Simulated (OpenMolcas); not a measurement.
# doublet [CH4]+ at 6 levels

Aim: a comparison of 6 runs (U-r2SCAN/STO-3G, UB3LYP/STO-3G, UM06-2X/STO-3G, USVWN5/STO-3G, ROMP2/STO-3G, ROCCSD(T)/STO-3G) of doublet [CH4]+. 

The calculation is run with OpenMolcas 26.06.

**1. The structure to begin with**

[CH4]+: 5 atoms, total charge +1, spin state doublet. SMILES of the parent species: `C`. The coordinates come from a PBE0-D4/def2-TZVP relaxation. That shape belongs to the parent species and isn't relaxed for this state.

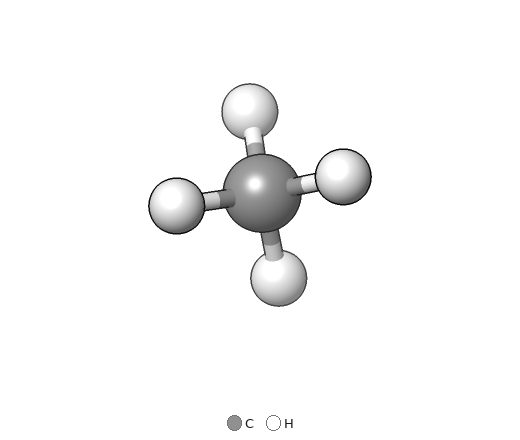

The structure, seen from a chosen angle (carbon grey, hydrogen white).

**2. A single-point energy at U-r2SCAN/STO-3G (run 1)**

mol.xyz reads:

```xyz
5

C      0.000000     0.000000     0.000000
H      0.159000    -0.243200     1.050200
H     -1.006700     0.395200    -0.132900
H      0.119700    -0.899500    -0.603300
H      0.728100     0.747400    -0.313900
```

test.input reads:

```
* CH4 Kohn-Sham DFT
>>> EXPORT MOLCAS_PRINT=2
&gateway
baslib=$CurrDir
coord=mol.xyz
basis=STO-3G
group=NoSym
&seward
gridinput
Grid=UltraFine
End of Grid
&scf
uhf
charge=1
spin=2
ksdft=2
1.0 MGGA_X_R2SCAN
1.0 MGGA_C_R2SCAN
thresholds=1e-10 1e-07 1e-07 1e-05
prorbitals=1 1
```

The basis set STO-3G is read from a file made from the Basis Set Exchange's data (not shown).

Command:

```
$ export MOLCAS_MEM=1860
$ pymolcas test.input > test.log
```

The log of the run:

```text
--- Start Module: gateway ---

                                              &GATEWAY

                       available to each process: 1.9 GB of memory, 1 thread

 Basis Set     1 Label: C.STO-3G
 Basis set is read from library:.
 basistype.tbl is not found

 Basis Set     2 Label: H.STO-3G
 Basis set is read from library:.
 basistype.tbl is not found

++    Symmetry information:
      ---------------------

                    Character Table for C1

                             E
                    a        1  x, y, xy, Rz, z, xz, Ry, yz, Rx, I
--

++    Basis set information:
      ----------------------

      Basis set label: C.STO-3G.........

[... 183 lines left out ...]
++ Convergence information
[... 24 lines left out ...]
       Convergence after  21 Iterations
[... 4 lines left out ...]
 *                                                       Final Results                                                       *
[... 80 lines left out ...]
      Dipole Moment (debye):
[... 13 lines left out ...]
--- Stop Module: scf /rc=_RC_ALL_IS_WELL_ ---
--- Module scf spent 9 seconds ---

.##################.
.# Happy landing! #.
.##################.

    Timing: Wall=10.33 User=8.71 System=1.61
```

Run time: 11 s. Hardware: 1 thread of Arm Neoverse V1, shared host; peak memory 0.37 GiB.

**3. The energy at UB3LYP/STO-3G (run 2)**

mol.xyz is that of step 2.

test.input reads:

```
&GATEWAY
  BasLib = $CurrDir
  Coord = mol.xyz
  Basis = STO-3G
  Group = NoSym

&SEWARD
  GridInput
  Grid=UltraFine
  End of Grid

&SCF
  UHF
  Charge = 1
  Spin = 2
  KSDFT = B3LYP
  Thresholds = 1e-10 1e-07 1e-07 1e-05
  PrOrbitals = 1 1
```

The basis set STO-3G is read from a file made from the Basis Set Exchange's data (not shown).

Command:

```
$ export MOLCAS_MEM=1860
$ pymolcas test.input > test.log
```

The log of the run:

```text
--- Start Module: gateway ---

                                              &GATEWAY

                       available to each process: 1.9 GB of memory, 1 thread

 Basis Set     1 Label: C.STO-3G
 Basis set is read from library:.
 basistype.tbl is not found

 Basis Set     2 Label: H.STO-3G
 Basis set is read from library:.
 basistype.tbl is not found

++    Symmetry information:
      ---------------------

                    Character Table for C1

                             E
                    a        1  x, y, xy, Rz, z, xz, Ry, yz, Rx, I
--

++    Basis set information:
      ----------------------

      Basis set label: C.STO-3G.........

[... 185 lines left out ...]
++ Convergence information
[... 25 lines left out ...]
       Convergence after  21 Iterations
[... 4 lines left out ...]
 *                                                       Final Results                                                       *
[... 80 lines left out ...]
      Dipole Moment (debye):
[... 13 lines left out ...]
--- Stop Module: scf /rc=_RC_ALL_IS_WELL_ ---
--- Module scf spent 8 seconds ---

.##################.
.# Happy landing! #.
.##################.

    Timing: Wall=8.91 User=6.93 System=1.98
```

Wall time 9.3 s (1 thread of Arm Neoverse V1, shared host); peak memory 0.37 GiB.

**4. The energy at UM06-2X/STO-3G (run 3)**

mol.xyz is that of step 3.

test.inp reads:

```
&GATEWAY
BasLib=$CurrDir
Coord=mol.xyz
Basis=STO-3G
Group=NoSym
&SEWARD
GridInput
Grid=UltraFine
End of Grid
&SCF
UHF
Charge=1
Spin=2
KSDFT=M062X
Thresholds=1e-10 1e-07 1e-07 1e-05
PrOrbitals=1 1
```

The basis set STO-3G is read from a file made from the Basis Set Exchange's data (not shown).

Command:

```
$ export MOLCAS_MEM=1860
$ pymolcas test.inp > test.log
```

The log of the run:

```text
--- Start Module: gateway ---

                                              &GATEWAY

                       available to each process: 1.9 GB of memory, 1 thread

 Basis Set     1 Label: C.STO-3G
 Basis set is read from library:.
 basistype.tbl is not found

 Basis Set     2 Label: H.STO-3G
 Basis set is read from library:.
 basistype.tbl is not found

++    Symmetry information:
      ---------------------

                    Character Table for C1

                             E
                    a        1  x, y, xy, Rz, z, xz, Ry, yz, Rx, I
--

++    Basis set information:
      ----------------------

      Basis set label: C.STO-3G.........

[... 188 lines left out ...]
++ Convergence information
[... 28 lines left out ...]
       Convergence after  23 Iterations
[... 4 lines left out ...]
 *                                                       Final Results                                                       *
[... 80 lines left out ...]
      Dipole Moment (debye):
[... 13 lines left out ...]
--- Stop Module: scf /rc=_RC_ALL_IS_WELL_ ---
--- Module scf spent 10 seconds ---

.##################.
.# Happy landing! #.
.##################.

    Timing: Wall=11.07 User=9.10 System=1.97
```

Wall time 11 s (1 thread of Arm Neoverse V1, shared host); peak memory 0.37 GiB.

Runs 4 to 5 aren't shown in full; the table further down has their settings and results.

**5. The energy at ROCCSD(T)/STO-3G (run 6)**

mol.xyz is that of step 4.

test.inp reads:

```
* CH4 CCSD(T)

&GATEWAY
  BasLib=$CurrDir
  Coord=mol.xyz
  Basis=STO-3G
  Group=NoSym

&SEWARD

&SCF
  UHF
  Charge=1
  Spin=2
  Thresholds=1e-10 1e-07 1e-07 1e-05
  PrOrbitals=1 1

&RASSCF
  FileOrb=$Project.UnaOrb
  Spin=2
  Nactel=1 0 0
  Inactive=4
  Ras2=1
  OutOrbitals=Canonical
  OrbListing=Nothing

&MOTRA
  JobIph
  Frozen=1

&CCSDT
  CCT
  Triples=3
  Iterations=80
  Accuracy=1e-08
  Extrapolation=5 4
```

The basis set STO-3G is read from a file made from the Basis Set Exchange's data (not shown).

Command:

```
$ export MOLCAS_MEM=1860
$ pymolcas test.inp > test.log
```

The log of the run:

```text
--- Start Module: gateway ---

                                              &GATEWAY

                       available to each process: 1.9 GB of memory, 1 thread

 Basis Set     1 Label: C.STO-3G
 Basis set is read from library:.
 basistype.tbl is not found

 Basis Set     2 Label: H.STO-3G
 Basis set is read from library:.
 basistype.tbl is not found

++    Symmetry information:
      ---------------------

                    Character Table for C1

                             E
                    a        1  x, y, xy, Rz, z, xz, Ry, yz, Rx, I
--

++    Basis set information:
      ----------------------

      Basis set label: C.STO-3G.........

[... 217 lines left out ...]
 *                                             SCF/KS-DFT Program, Final results                                             *
[... 179 lines left out ...]
      Title:UHF natural orbitals
[... 29 lines left out ...]
      energy=     -39.239187
[... 14 lines left out ...]
      RASSCF energy for state  1                    -39.23918740
[... 72 lines left out ...]
      Natural orbitals for root   1 are written to the RASORB.1 file
[... 118 lines left out ...]
      energy convergence criterium                0.00000001000000
[... 30 lines left out ...]
      Reference energy    :       -39.2391873984887
[... 78 lines left out ...]
  Work space requirements :                 2074
  Allocation of work space : Done
       CCSD     =       -39.3047402306619
       T3 corr. =        -0.0002605951863
       CCSD + T3=       -39.3050008258482
  T3 energy decomposition into spin parts
  Eaaa =  -6.8729424466756070E-009
  Eaab =  -1.5568838742149123E-004
  Eabb =  -1.0476356085656372E-004
  Ebbb =  -1.3636510598734234E-007

      Happy Landing!

--- Stop Module: ccsdt /rc=_RC_ALL_IS_WELL_ ---

.##################.
.# Happy landing! #.
.##################.

    Timing: Wall=2.88 User=2.29 System=0.57
```

Run time: 3.3 s. Hardware: 1 thread of Arm Neoverse V1, shared host; peak memory 0.37 GiB.

**6. Overview of the runs**

| run | level | integration grid | frozen core orbitals | cc max iter | energy (Eh) | HOMO energy (eV) | LUMO energy (eV) | ⟨S²⟩ | wall time |
| --- | --- | --- | --- | --- | --- | --- | --- | --- | --- |
| 1 | U-r2SCAN/STO-3G | UltraFine | – | – | -39.496499 | -19.70 | -18.73 | 0.751 | 11 s |
| 2 | UB3LYP/STO-3G | UltraFine | – | – | -39.523812 | -20.61 | -18.10 | 0.751 | 9.3 s |
| 3 | UM06-2X/STO-3G | UltraFine | – | – | -39.502819 | -22.14 | -16.44 | 0.751 | 11 s |
| 4 | USVWN5/STO-3G | UltraFine | – | – | -39.114019 | -19.11 | -19.10 | 0.750 | 14 s |
| 5 | ROMP2/STO-3G | – | 1 | – | -39.286887 | – | – | – | 2.9 s |
| 6 | ROCCSD(T)/STO-3G | – | 1 | 80 | -39.305001 | – | – | – | 3.3 s |

**7. What came out**

| quantity | value |
| --- | --- |
| run 6: total energy | -39.30500 Eh |
| run 6: (T) correction | -0.26 mEh |

What this shows: Totals of different functionals can't be ranked against each other. All runs together took 52 s, the longest 14 s.
